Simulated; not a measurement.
# Simulated STM of Fe(100)-(3x1)-Bi, hollow site

What would an STM show on Fe(100)-(3x1)-Bi, hollow site at several biases?

Calculated with an electronic-structure code; plane-wave DFT, PBE, built-in PAW, in the first sound run; inputs show where later runs differ.

## 1. The starting structure

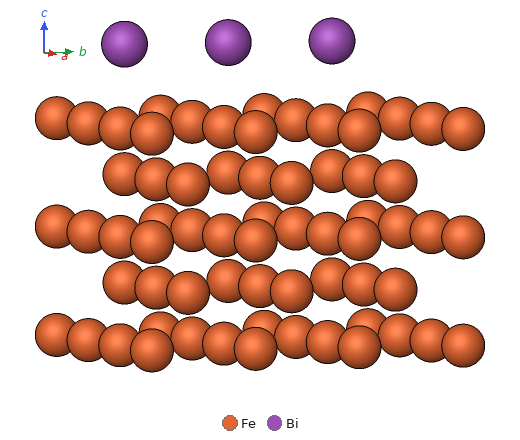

The cell as given, from the side, with the c axis up (iron orange, bismuth purple). 1×3×1 cells are drawn. Some periodic images of atoms are drawn too.

The cell holds 16 atoms: 15 Fe and 1 Bi. Cell: a = 8.610 Å, b = 2.870 Å, c = 24.749 Å, α = 90.0°, β = 90.0°, γ = 90.0°. Vacuum lies along c.

## 2. Relaxation

The structure is relaxed first, because levels and dipoles at a surface follow the positions of the outer atoms.

File input.yaml:

```yaml
crystal:
  lattice:
    - [8.61, 0.0, 0.0]
    - [0.0, 2.87, 0.0]
    - [0.0, 0.0, 24.7487682793]
  atoms:
    - { symbol: Fe, position: [0.0, 0.0, 0.3434514358], spin: 2.5 }
    - { symbol: Fe, position: [0.33333333, 0.0, 0.3434514358], spin: 2.5 }
    - { symbol: Fe, position: [0.66666667, 0.0, 0.3434514358], spin: 2.5 }
    - { symbol: Fe, position: [0.16666667, 0.5, 0.4014341194], spin: 2.5 }
    - { symbol: Fe, position: [0.5, 0.5, 0.4014341194], spin: 2.5 }
    - { symbol: Fe, position: [0.83333333, 0.5, 0.4014341194], spin: 2.5 }
    - { symbol: Fe, position: [0.0, 0.0, 0.459416803], spin: 2.5 }
    - { symbol: Fe, position: [0.33333333, 0.0, 0.459416803], spin: 2.5 }
    - { symbol: Fe, position: [0.66666667, 0.0, 0.459416803], spin: 2.5 }
    - { symbol: Fe, position: [0.16666667, 0.5, 0.5173994865], spin: 2.5 }
    - { symbol: Fe, position: [0.5, 0.5, 0.5173994865], spin: 2.5 }
    - { symbol: Fe, position: [0.83333333, 0.5, 0.5173994865], spin: 2.5 }
    - { symbol: Fe, position: [0.0, 0.0, 0.5753821701], spin: 2.5 }
    - { symbol: Fe, position: [0.33333333, 0.0, 0.5753821701], spin: 2.5 }
    - { symbol: Fe, position: [0.66666667, 0.0, 0.5753821701], spin: 2.5 }
    - { symbol: Bi, position: [0.1666666667, 0.5, 0.6565485642] }
magnetization:
  spin_polarized: true
kpoints:
  mp_grid: { grid: [4, 10, 1] }
hamiltonian:
  xc: pbe
scf:
  occupations: { method: fermi_dirac, width: 0.1 }
  convergence: { dr2_threshold: 1.0e-08 }
efield:
  axis: 3
  dipole_correction: true
  ramp_position: 0.97
  ramp_width: 0.06
relax:
  f_tol: 0.015
  max_steps: 90
  constraints: [{ sites: [0, 1, 2, 3, 4, 5] }]
output:
  write_potential: true
  write_density: true
  volumetric_format: npy
```

On the command line:

```console
$ dft run input.yaml --threads 4 --pin off --max-ram 12288MiB --backend cpu --events-out ev --progress --plain --runs-dir out
```

Numbers of over 12 decimals in the logs are rounded to 6 here.

Output:

```text
Engine: dft, aarch64-unknown-linux-gnu
Pseudopotentials: kind: paw
Pseudopotential: Fe, paw, valence charge 16, recommended cutoff 420 eV (normal), Fe.paw
Pseudopotential: Bi, paw, valence charge 15, recommended cutoff 420 eV (normal), Bi.paw
Functional definition: PBE
  parameter kappa = 0.804
  parameter beta = 0.066725
  exchange = pbe_x(kappa = kappa, mu = beta*pi^2/3)
  correlation = pbe_c(beta = beta)
Crystal: 16 atoms, lattice volume = 611.559 Å³
Basis set: ecut = 420 eV, 11967 PW (Γ), exchange–correlation on 120×40×360 points (8 copies of the dense FFT grid, shifted against one another)
Bands: 176, of which v1, the nominal top of the filled ones, is band 128 counted from 1 (127 counted from 0)
Symmetry: 4 space group operations
k-points: 18 of 40
Non-local potential: Fe, projectors of the file, l = 0: 3, l = 1: 2, l = 2: 3, l = 3: 1
Non-local potential: Bi, projectors of the file, l = 0: 2, l = 1: 2, l = 2: 2, l = 3: 2
PAW form: soft (Blöchl's): semilocal exchange-correlation on the pseudo side does not see the compensation charge
PAW one-centre angular grid: Fe, 590 points (default); XC on 64 Gauss nodes
PAW one-centre angular grid: Bi, 590 points (default); XC on 64 Gauss nodes
Initial density: superposition of atomic densities (neutral atoms: chi_scale 0, normalization atom)
Starting moments: Σ|m| = 37.5 μB on 15 of 16 sites
Initial wavefunctions: pseudopotential atomic-orbital guess
Functional: x = pbe(κ = 0.804, μ = 0.219515), c = pbe(β = 0.066725)
SCF iter   1: F=—  HF=-79594.495449 eV  |F-HF|=—  |Δ(HF+E_count)|=         —  Δρ=3.99e-2 (↑1.64e-2 ↓3.99e-2)  dr2=5.74e1  dr2_m=2.82e0  M=37.154 μB ∫|m|=37.800 μB  β_m=1.00  ethr=3.10e-3  p=0.000 e·Å  D=6.56e-7 V/Å  ΔV_dip=-0.00 eV  dr2_dipole=2.00e0  V_vac-E_F(+/−)=7.23/7.23 eV  ⟨swp⟩=8.8  Hψ=31484  notcnv=0  defer=386
Mixer restart at iter 1: flushing history
efield: sawtooth ramp at fractional position 0.9700 (set: `efield.ramp_position`, or a place that a band, a saddle search or an elastic batch's reference lends), width 0.0600; the density the first Hamiltonian is built on has a dipole p = 0.000 e·Å; the dipole correction subtracts the counter field D = 6.56e-7 V/Å, which shifts the + side's vacuum level by -0.00 eV against the − side's; the planar-averaged density in the ramp window peaks in size at 6.6e-6 e/Å³
preconditioner: auto → LDOS  [metal: Δε(μ)=0.001 eV  Ē_g=7.737 eV  σ=0.100 eV  W_gap=0.00  n_scr=122 (ndim 8)  ℏωp=17.4 eV  f_vac=0.590  D(μ)=20.39/eV (n_scr^D=150)]
spin=Collinear: LDOS preconditioning applied to the charge; magnetization (m = ρ↑ − ρ↓) channel mixes plain (no charge-response kernel on spin).
SCF iter   2: F=—  HF=-79589.187791 eV  |F-HF|=—  |Δ(HF+E_count)|=    5.31e0  Δρ=1.41e-2 (↑1.41e-2 ↓1.00e-2)  dr2=1.27e1  dr2_m=3.67e-1  M=37.651 μB ∫|m|=39.174 μB  β_m=0.36  ethr=3.10e-3  p=-0.017 e·Å  D=-5.02e-3 V/Å  ΔV_dip=0.12 eV  dr2_dipole=5.22e-1  V_vac-E_F(+/−)=5.86/5.74 eV  ⟨swp⟩=2.7  Hψ=10662  notcnv=0  defer=597
density mixer auto → msr1: a metal under ldos (density of states about μ 2.54 of a free-electron gas's, 122 screened modes)
SCF iter   3: F=—  HF=-79593.498194 eV  |F-HF|=—  |Δ(HF+E_count)|=    4.31e0  Δρ=6.49e-3 (↑6.49e-3 ↓4.07e-3)  dr2=1.07e0  dr2_m=7.53e-2  M=37.707 μB ∫|m|=39.607 μB  β_m=0.44  ethr=3.10e-3  p=-0.008 e·Å  D=-2.26e-3 V/Å  ΔV_dip=0.06 eV  dr2_dipole=5.44e-2  V_vac-E_F(+/−)=4.67/4.61 eV  ⟨swp⟩=2.3  Hψ=8681  notcnv=0  defer=602
SCF iter   4: F=—  HF=-79596.100591 eV  |F-HF|=—  |Δ(HF+E_count)|=    2.60e0  Δρ=3.90e-3 (↑3.90e-3 ↓3.05e-3)  dr2=9.06e-2  dr2_m=4.70e-2  M=38.025 μB ∫|m|=40.045 μB  β_m=0.64  ethr=4.20e-4  p=0.009 e·Å  D=2.59e-3 V/Å  ΔV_dip=-0.06 eV  dr2_dipole=9.74e-3  V_vac-E_F(+/−)=4.03/4.09 eV  ⟨swp⟩=2.5  Hψ=9846  notcnv=0  defer=600
SCF iter   5: F=—  HF=-79596.961850 eV  |F-HF|=—  |Δ(HF+E_count)|=         —  Δρ=4.89e-3 (↑4.89e-3 ↓3.61e-3)  dr2=8.05e-2  dr2_m=9.19e-2  M=38.853 μB ∫|m|=40.878 μB  β_m=0.64  ethr=3.55e-5  p=0.008 e·Å  D=2.27e-3 V/Å  ΔV_dip=-0.06 eV  dr2_dipole=1.74e-2  V_vac-E_F(+/−)=3.91/3.97 eV  ⟨swp⟩=2.4  Hψ=12925  notcnv=0  defer=597
SCF iter   6: F=—  HF=-79596.987030 eV  |F-HF|=—  |Δ(HF+E_count)|=   2.52e-2  Δρ=1.64e-3 (↑1.64e-3 ↓1.25e-3)  dr2=5.93e-3  dr2_m=1.09e-2  M=38.809 μB ∫|m|=40.896 μB  β_m=0.81  ethr=3.16e-5  p=-0.003 e·Å  D=-8.80e-4 V/Å  ΔV_dip=0.02 eV  dr2_dipole=1.86e-3  V_vac-E_F(+/−)=3.89/3.87 eV  ⟨swp⟩=2.1  Hψ=9208  notcnv=0  defer=599
SCF iter   7: F=—  HF=-79596.989353 eV  |F-HF|=—  |Δ(HF+E_count)|=   2.32e-3  Δρ=9.32e-4 (↑9.32e-4 ↓6.51e-4)  dr2=5.67e-3  dr2_m=1.93e-3  M=38.876 μB ∫|m|=40.985 μB  β_m=0.75  ethr=2.33e-6  p=-0.011 e·Å  D=-3.12e-3 V/Å  ΔV_dip=0.08 eV  dr2_dipole=2.00e-5  V_vac-E_F(+/−)=3.93/3.85 eV  ⟨swp⟩=3.1  Hψ=12552  notcnv=0  defer=599
SCF iter   8: F=—  HF=-79596.988347 eV  |F-HF|=—  |Δ(HF+E_count)|=   1.01e-3  Δρ=3.93e-4 (↑3.93e-4 ↓1.89e-4)  dr2=1.28e-3  dr2_m=1.80e-4  M=38.860 μB ∫|m|=40.974 μB  β_m=0.62  ethr=2.22e-6  p=-0.012 e·Å  D=-3.45e-3 V/Å  ΔV_dip=0.09 eV  dr2_dipole=4.72e-5  V_vac-E_F(+/−)=3.94/3.85 eV  ⟨swp⟩=2.1  Hψ=10966  notcnv=0  defer=599
SCF iter   9: F=—  HF=-79596.987986 eV  |F-HF|=—  |Δ(HF+E_count)|=   3.62e-4  Δρ=1.15e-4 (↑1.15e-4 ↓6.13e-5)  dr2=7.79e-5  dr2_m=2.49e-5  M=38.865 μB ∫|m|=40.980 μB  β_m=0.65  ethr=5.02e-7  p=-0.012 e·Å  D=-3.57e-3 V/Å  ΔV_dip=0.09 eV  dr2_dipole=2.35e-6  V_vac-E_F(+/−)=3.94/3.85 eV  ⟨swp⟩=2.6  Hψ=11223  notcnv=0  defer=599
SCF iter  10: F=—  HF=-79596.988025 eV  |F-HF|=—  |Δ(HF+E_count)|=   3.91e-5  Δρ=4.13e-5 (↑4.13e-5 ↓3.33e-5)  dr2=2.40e-5  dr2_m=3.51e-6  M=38.868 μB ∫|m|=40.985 μB  β_m=0.73  ethr=3.05e-8  p=-0.012 e·Å  D=-3.56e-3 V/Å  ΔV_dip=0.09 eV  dr2_dipole=5.36e-6  V_vac-E_F(+/−)=3.94/3.85 eV  ⟨swp⟩=2.9  Hψ=10202  notcnv=0  defer=599
SCF iter  11: F=—  HF=-79596.988036 eV  |F-HF|=—  |Δ(HF+E_count)|=   1.19e-5  Δρ=3.87e-5 (↑3.87e-5 ↓1.65e-5)  dr2=1.13e-5  dr2_m=1.25e-6  M=38.872 μB ∫|m|=40.988 μB  β_m=0.59  ethr=9.40e-9  p=-0.012 e·Å  D=-3.51e-3 V/Å  ΔV_dip=0.09 eV  dr2_dipole=1.71e-7  V_vac-E_F(+/−)=3.94/3.85 eV  ⟨swp⟩=2.2  Hψ=10674  notcnv=0  defer=599
SCF iter  12: F=—  HF=-79596.988033 eV  |F-HF|=—  |Δ(HF+E_count)|=   3.74e-6  Δρ=1.20e-5 (↑1.20e-5 ↓6.52e-6)  dr2=9.71e-7  dr2_m=2.58e-7  M=38.871 μB ∫|m|=40.987 μB  β_m=0.55  ethr=4.45e-9  p=-0.012 e·Å  D=-3.51e-3 V/Å  ΔV_dip=0.09 eV  dr2_dipole=5.36e-8  V_vac-E_F(+/−)=3.94/3.85 eV  ⟨swp⟩=2.4  Hψ=10749  notcnv=0  defer=599
[...]
SCF iter   3: F=—  HF=-79597.144565 eV  |F-HF|=—  |Δ(HF+E_count)|=   1.17e-6  Δρ=4.05e-5 (↑4.05e-5 ↓1.93e-5)  dr2=1.64e-5  dr2_m=1.88e-6  M=38.729 μB ∫|m|=40.657 μB  β_m=0.59  ethr=1.99e-8  p=-0.010 e·Å  D=-2.86e-3 V/Å  ΔV_dip=0.07 eV  dr2_dipole=3.55e-6  V_vac-E_F(+/−)=3.91/3.84 eV  ⟨swp⟩=1.6  Hψ=6718  notcnv=0  defer=605
SCF iter   4: F=—  HF=-79597.144572 eV  |F-HF|=—  |Δ(HF+E_count)|=   7.41e-6  Δρ=1.03e-5 (↑7.30e-6 ↓1.03e-5)  dr2=2.16e-6  dr2_m=2.61e-7  M=38.729 μB ∫|m|=40.657 μB  β_m=0.65  ethr=6.43e-9  p=-0.010 e·Å  D=-2.86e-3 V/Å  ΔV_dip=0.07 eV  dr2_dipole=6.88e-8  V_vac-E_F(+/−)=3.91/3.84 eV  ⟨swp⟩=2.0  Hψ=9843  notcnv=0  defer=604
SCF iter   5: F=—  HF=-79597.144574 eV  |F-HF|=—  |Δ(HF+E_count)|=   1.57e-6  Δρ=1.44e-5 (↑1.44e-5 ↓4.72e-6)  dr2=6.27e-7  dr2_m=4.24e-7  M=38.728 μB ∫|m|=40.656 μB  β_m=0.62  ethr=8.49e-10  p=-0.010 e·Å  D=-2.86e-3 V/Å  ΔV_dip=0.07 eV  dr2_dipole=1.45e-8  V_vac-E_F(+/−)=3.91/3.84 eV  ⟨swp⟩=2.2  Hψ=10553  notcnv=0  defer=602
SCF iter   6: F=—  HF=-79597.144574 eV  |F-HF|=—  |Δ(HF+E_count)|=   1.20e-7  Δρ=4.81e-6 (↑4.81e-6 ↓2.15e-6)  dr2=1.00e-7  dr2_m=5.14e-8  M=38.729 μB ∫|m|=40.656 μB  β_m=0.65  ethr=2.46e-10  p=-0.010 e·Å  D=-2.86e-3 V/Å  ΔV_dip=0.07 eV  dr2_dipole=3.51e-11  V_vac-E_F(+/−)=3.91/3.84 eV  ⟨swp⟩=3.2  Hψ=13088  notcnv=0  defer=602
SCF iter   7: F=—  HF=-79597.144574 eV  |F-HF|=—  |Δ(HF+E_count)|=   3.59e-8  Δρ=2.12e-6 (↑2.12e-6 ↓1.46e-6)  dr2=3.02e-8  dr2_m=1.16e-8  M=38.728 μB ∫|m|=40.656 μB  β_m=0.66  ethr=3.94e-11  p=-0.010 e·Å  D=-2.86e-3 V/Å  ΔV_dip=0.07 eV  dr2_dipole=2.23e-9  V_vac-E_F(+/−)=3.91/3.84 eV  ⟨swp⟩=2.4  Hψ=11161  notcnv=0  defer=602
SCF iter   8: F=—  HF=-79597.144574 eV  |F-HF|=—  |Δ(HF+E_count)|=   2.16e-8  Δρ=9.41e-7 (↑9.41e-7 ↓5.04e-7)  dr2=4.87e-9  dr2_m=2.12e-9  M=38.728 μB ∫|m|=40.656 μB  β_m=0.65  ethr=1.18e-11  p=-0.010 e·Å  D=-2.86e-3 V/Å  ΔV_dip=0.07 eV  dr2_dipole=1.25e-14  V_vac-E_F(+/−)=3.91/3.84 eV  ⟨swp⟩=2.1  Hψ=10577  notcnv=0  defer=602
SCF iter   9: F=-79597.144574 eV  HF=-79597.144574 eV  |F-HF|=9.01e-9  |Δ(HF+E_count)|=   4.51e-9  Δρ=8.29e-7 (↑4.01e-7 ↓8.29e-7)  dr2=9.99e-9  dr2_m=5.59e-10  M=38.728 μB ∫|m|=40.656 μB  ethr=1.91e-12  p=-0.010 e·Å  D=-2.86e-3 V/Å  ΔV_dip=0.07 eV  dr2_dipole=3.42e-10  V_vac-E_F(+/−)=3.91/3.84 eV  ⟨swp⟩=6.8  Hψ=37495  notcnv=0
SCF 6 converged in 9 iterations: F = -79597.144574 eV  dr2 = 9.99e-9
relax step   6: F+E_penalty+E_count = -79597.14457396 eV  Δ(F+E_penalty+E_count) = -1.410e-4 eV  max|allowed force component| = 2.933e-3 eV/Å  Δτ_max = 0.0027 Å  (9 SCF iters, accepted)
NSCF: frozen V_eff on 18 k-points
the band table was solved once a step of the walk had ended and its energy, with any forces and stress, was formed, with the checks that follow a solve (29576 applications of the Hamiltonian). They found nothing against the state; the energy, forces and stress were not computed again (output.eigenvalues in the input reference)
WARN: The output density's exchange-correlation potential varies sharply where the density is thin. Do not read a vacuum level from v_tot or v_xc, or from such a field of the output density. On a cell that repeats whose density bears no net charge and no dipole along the vacuum's axis use v_es (v_loc + v_h of the components); under efield.dipole_correction with no amplitude use v_es + v_field, which holds any externa [...]
SCF converged after 9 iterations
Magnetization: 38.7284 μB (146.8642 up, 108.1358 down)
Absolute magnetization: 40.6610 μB (∫|ρ↑−ρ↓|, with the PAW one-centre terms)
Spin contamination: 0.7614 ħ² per cell (⟨S²⟩ above its minimum at these occupations)
Per-site moments (μB) at R_I (Å): [(2.969778, 1.025266), (2.969778, 1.025266), (2.970569, 1.025266), (2.382126, 1.022865), (2.389173, 1.014742), (2.389173, 1.014742), (2.489906, 1.021513), (2.489906, 1.021513), (2.438554, 1.014742), (2.571141, 1.035082), (2.246696, 0.984611), (2.246696, 0.984611), (2.544153, 0.984611), (2.544153, 0.984611), (2.926897, 1.013588), (-0.058560, 1.163782)]
Free energy (F): -79597.144574 eV
Harris-Foulkes:  -79597.144574 eV  (|F-HF|=9.01e-9)
Internal energy: -79596.594390 eV  (E = F + TS)
E sigma→0 (E₀):  -79596.869482 eV
Entropy (-TS):   -0.550184 eV (-34.386 meV/atom)
Fermi energy:    3.285356 eV
Dipole field:    D = -0.002874 V/Å  (p = -0.009712 e·Å, saw-weighted, corrected)
Work function:   Φ+ = 3.9138 eV   Φ− = 3.8427 eV
Levels:          The Fermi level and band energies are counted from a zero that moves with the ramp; work functions are not
--- Per-component energies (eV) ---
  E_band       = -7052.256545
  E_kinetic    = 5528.697404
  E_local      = -497911.850605  (includes V_loc(G=0)·N_el)
  E_nonlocal   = 3880.677492
  E_hartree    = 244328.991798
  E_xc         = -1900.620206
  E_vxc        = -2395.432945  (∫ρ·V_xc dr)
  E_paw        = -31184.381565  (= ΣΔE_a)
  E_vpaw       = -4811.807191  (= ΣTr[D̂ρ^β])
  E_aug_tail   = 0.011959  (compensation charges beyond the density's cutoff)
  E_efield     = 0.000014  (sawtooth field / dipole correction)
  E_vefield    = -0.551617  (∫n·V_field dr)
  E_ewald      = 197661.879319
  E_smearing   = -0.550184  (= −TS)
  E_closure    = -0.000000  (closes the sum)
  Σ components = -79597.144574   (vs F -79597.144574, Δ=0.00e0)
--- Forces (eV/Å), atoms counted from 1 ---
  atom   1  Fe     0.01169270     0.00000000     0.44024414
  atom   2  Fe    -0.01169270     0.00000000     0.44024414
  atom   3  Fe     0.00000000     0.00000000     0.40012090
  atom   4  Fe     0.00000000     0.00000000    -0.31470233
  atom   5  Fe    -0.13744179     0.00000000    -0.48174942
  atom   6  Fe     0.13744179     0.00000000    -0.48174942
  atom   7  Fe     0.00037622     0.00000000     0.00001341
  atom   8  Fe    -0.00037622     0.00000000     0.00001341
  atom   9  Fe     0.00000000     0.00000000     0.00173770
  atom  10  Fe     0.00000000     0.00000000    -0.00293304
  atom  11  Fe    -0.00070000     0.00000000    -0.00064673
  atom  12  Fe     0.00070000     0.00000000    -0.00064673
  atom  13  Fe    -0.00063360     0.00000000    -0.00093254
  atom  14  Fe     0.00063360     0.00000000    -0.00093254
  atom  15  Fe     0.00000000     0.00000000    -0.00011067
  atom  16  Bi     0.00000000     0.00000000     0.00207900
  max |Σ_I F_I| component: 4.93e-5 eV/Å
--- Band table (eV; the first three rows and the last of 36) ---
  k-point 0 ↑: bands = [... 124 lower, 1.8139, 1.8154, 1.8697, 1.8904, 1.9086, 1.9333, 1.9841, 1.9967, ... 44 higher]
  k-point 1 ↑: bands = [... 124 lower, 1.8318, 1.8500, 1.8652, 1.9300, 1.9305, 1.9365, 2.0024, 2.0558, ... 44 higher]
  k-point 2 ↑: bands = [... 124 lower, 1.8440, 1.8486, 1.8956, 1.9356, 1.9938, 2.0375, 2.0829, 2.1599, ... 44 higher]
  k-point 17 ↓: bands = [... 124 lower, 4.7298, 4.7738, 4.8050, 4.8448, 4.9323, 4.9705, 5.0041, 5.0066, ... 44 higher]
--- Relaxed structure (6 steps of the walk, 6 accepted, 0 SCFs on fresh bases) ---
  F+E_penalty+E_count = -79597.14457396 eV   max|allowed force component| = 2.933e-3 eV/Å
  atoms:
    - { symbol: Fe, position: [1.666666665789407e-9, 0.0, 0.343451] }
    - { symbol: Fe, position: [0.333333, 0.0, 0.343451] }
    - { symbol: Fe, position: [0.666667, 0.0, 0.343451] }
    - { symbol: Fe, position: [0.166667, 0.5, 0.401434] }
    - { symbol: Fe, position: [0.500000, 0.5, 0.401434] }
    - { symbol: Fe, position: [0.833333, 0.5, 0.401434] }
    - { symbol: Fe, position: [0.00167801, 0.0, 0.459590] }
    - { symbol: Fe, position: [0.331655, 0.0, 0.459590] }
    - { symbol: Fe, position: [0.666667, 0.0, 0.457612] }
    - { symbol: Fe, position: [0.166667, 0.5, 0.519785] }
    - { symbol: Fe, position: [0.503410, 0.5, 0.515087] }
    - { symbol: Fe, position: [0.829923, 0.5, 0.515087] }
    - { symbol: Fe, position: [-0.022689, 0.0, 0.572627] }
    - { symbol: Fe, position: [0.356023, 0.0, 0.572627] }
    - { symbol: Fe, position: [0.666667, 0.0, 0.572269] }
    - { symbol: Bi, position: [0.166667, 0.5, 0.645384] }
```

Run time: 22 min. Hardware: 4 threads of Arm Neoverse V1, shared host; peak memory 3.8 GiB; 88 min of CPU time.

The steps of the relaxation:

```tsv
step	energy less that of the first step (eV)	largest force component (eV/Å)
1	0.0000	0.5397
2	-0.0746	0.4249
3	-0.1377	0.3342
4	-0.1387	0.2109
5	-0.1564	0.0315
6	-0.1565	0.0029
```

Forces are held to the 4 operations that the run works with; a distortion that breaks them can't arise in this run.

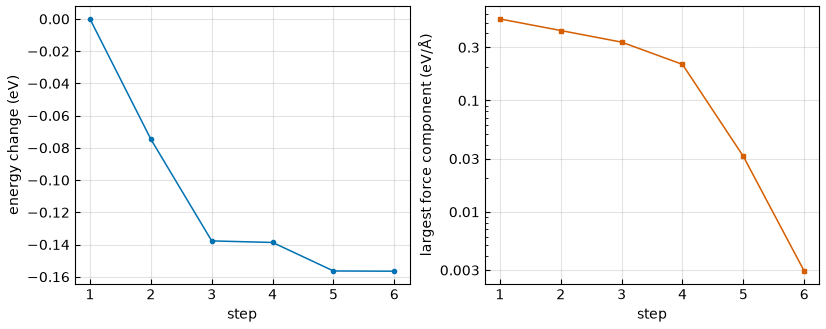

Energy and largest force along the relaxation.

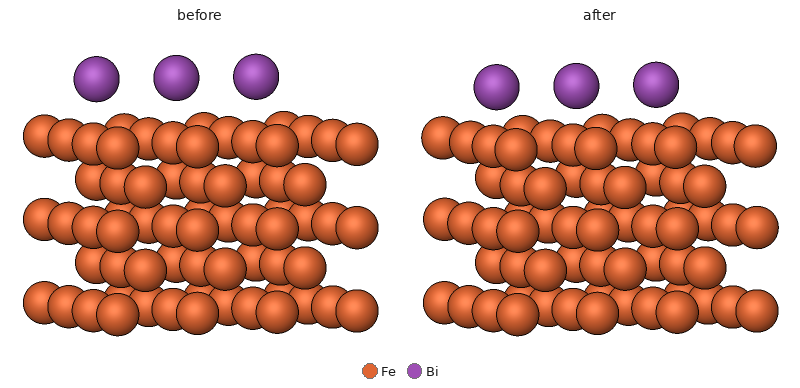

The structure before and after the relaxation, drawn at the same scale.

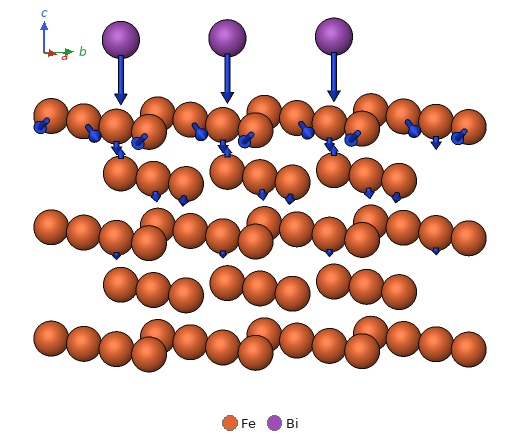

Displacements in the relaxation, exaggerated; the longest in the cell stands for 0.28 Å. 1×3×1 cells are drawn. Some periodic images of atoms are drawn too.

The atoms that moved most (Å):

```tsv
atom	dx	dy	dz	length
Bi16	0.000	0.000	-0.276	0.276
Fe14	0.195	0.000	-0.068	0.207
Fe13	-0.195	0.000	-0.068	0.207
Fe15	0.000	0.000	-0.077	0.077
Fe11	0.029	0.000	-0.057	0.064
Fe12	-0.029	0.000	-0.057	0.064
Fe10	0.000	0.000	0.059	0.059
Fe9	0.000	0.000	-0.045	0.045
```

This step gave:

```
energy at zero smearing        : -79596.8695 eV
total moment                   : 38.73 μB
work function, upper face      : 3.914 eV
work function, lower face      : 3.843 eV
dipole along the normal        : -0.009712 e·Å
step between the vacuum levels : 0.07112 eV
```

Site moment by atom:

```tsv
atom	site moment (μB)
Fe1	2.97
Fe2	2.97
Fe3	2.97
Fe4	2.38
Fe5	2.39
Fe6	2.39
Fe7	2.49
Fe8	2.49
Fe9	2.44
Fe10	2.57
Fe11	2.25
Fe12	2.25
Fe13	2.54
Fe14	2.54
Fe15	2.93
Bi16	-0.06
```

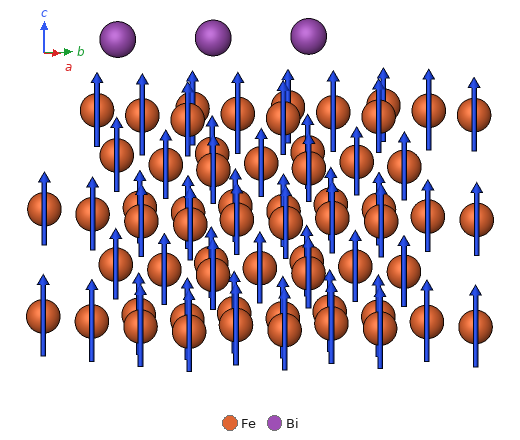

Site moment as arrows, the longest 2.97 μB. Up and down stand for the sign. Arrows give size and sign along the axis of quantisation, drawn up and down the page. 1×3×1 cells are drawn. Some periodic images of atoms are drawn too.

The relaxation took 6 steps and lowered the energy by 0.16 eV; the largest force on the free atoms ends at 0.0029 eV/Å.

The work function of the upper face is 3.91 eV.

(Continued in part 2 of 3.)

[Logs are printed without paths, hosts, clocks, repeated set-up lines and the standing remarks that a program may print on its own settings, such as how far it seeks lower states.]

[Hosts, paths, dates, database ids (printed as entryN), source tags and the programs' standing remarks are cut or masked in the printed files.]
